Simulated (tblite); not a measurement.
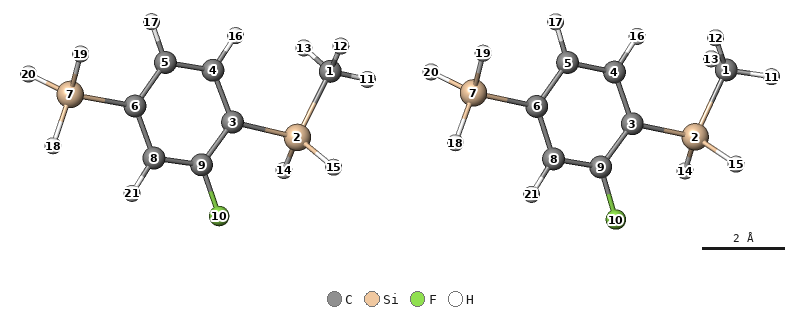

Two geometries of C7H11FSi2, drawn at one scale. One is the start of a relaxation, the other its converged end. A ball-and-stick model, seen at a tilt.

Level of theory: GFN2-xTB geometry optimisation, gas phase (tblite 0.8.0). 

Which geometry has the lower energy?

The left one is the relaxed one. The energy falls by 30.3 kJ/mol in 81 geometry steps. H12 moves most after the best rigid fit: 0.66 Å. Largest moves by element: H 0.66 Å, F 0.13 Å, C 0.12 Å, Si 0.09 Å. Near-neighbour distances that change, for instance: C1–H11 1.128 → 1.085 Å, C1–H13 1.119 → 1.086 Å, Si2–H15 1.501 → 1.468 Å, C1–Si2 1.864 → 1.897 Å. Bond angles that change, for instance: H18–Si7–H19 104.0° → 110.4°, C1–Si2–H15 104.6° → 110.2°, Si2–C1–H13 106.4° → 111.8°. Among other motions, torsion angles change about C1–Si2 by about 30°.

Timing: the GFN2-xTB geometry optimisation behind this (21 atoms in its input) needed 1.4 s on one thread of Arm Neoverse N1, with a peak memory of 0.18 GiB. The host was shared with other jobs, which can slow a run.
